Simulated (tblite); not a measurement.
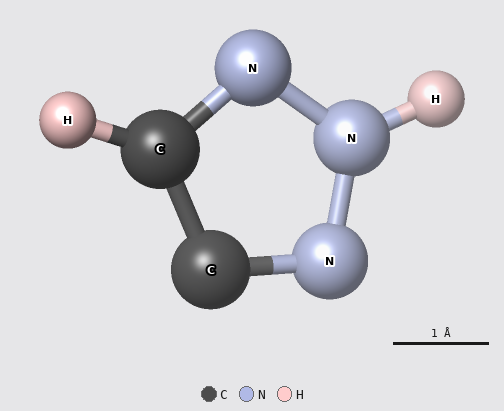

*The structure (ball-and-stick view, seen at a tilt).*

Bond lengths as drawn: C–C 1.39 Å, C–H 1.07 Å, C–N 1.31 to 1.32 Å, H–N 1.01 Å and N–N 1.31 to 1.32 Å.

# Frequency calculation, with input and output: C2H2N3

C2H2N3, multiplicity 2, computed with GFN2-xTB harmonic vibrations, gas phase (tblite 0.8.0).

**Input**
```
{"job": {"kind": "ir", "xc": "GFN2-xTB", "basis": "xTB"}, "charge": 0, "multiplicity": 2}
C     -0.749268    -0.572189     0.246158
C     -0.678348     0.742588    -0.211561
N      0.606212     0.992848    -0.402760
N      1.237828    -0.121574    -0.070332
N      0.449869    -1.095394     0.328288
H     -1.441315     1.465629    -0.396949
H      2.242758    -0.203751    -0.126405
```

The first line tells a small driver script what to run in tblite; the rest is the geometry in Å.

Hardware: 1 CPU thread, shared host.

Run as:
```bash
OMP_NUM_THREADS=1 python <driver script> task.json out
```

**Log**
```
mode    cm-1     km/mol
  1     566.9     24.02
  2     612.8      1.37
  3     675.0     59.30
  4     820.7      6.54
  5     878.6     58.00
  6     920.9     25.26
  7    1043.0     14.91
  8    1108.7     35.30
  9    1141.7     27.82
 10    1298.2      5.41
 11    1324.8      3.21
 12    1339.6     13.17
 13    1436.5     87.46
 14    3218.0      4.27
 15    3421.4     24.72
ZPE 118.471  H(298)-E 130.356  G(298)-E 48.323 kJ/mol  S 275.14 J/(mol K)
```

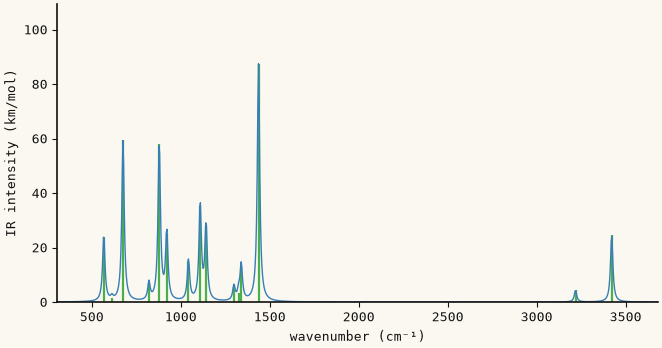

*Harmonic infrared spectrum, unscaled: sticks (degenerate modes added up, dark ones marked on the axis) with a Lorentzian envelope of 16 cm⁻¹ full width, scaled to the tallest stick.*

15 modes from 567 to 3421 cm⁻¹, none imaginary. The strongest line is at 1436 cm⁻¹ (87 km/mol). All modes, in cm⁻¹ (km/mol): 567 (24), 613 (1.4), 675 (59), 821 (6.5), 879 (58), 921 (25), 1043 (14.9), 1109 (35), 1142 (28), 1298 (5.4), 1325 (3.2), 1340 (13.2), 1436 (87), 3218 (4.3), 3421 (25).

**Summary**

```tsv
quantity	value
outcome	converged
total energy	−378.7697 eV
zero-point energy	28.3150 kcal/mol
peak memory	0.39 GiB
```

Time and hardware: the GFN2-xTB harmonic vibrations run behind this (7 atoms in its input) took 0.19 s of wall time on one thread of Arm Neoverse N1. The machine was shared, so the time is rough.
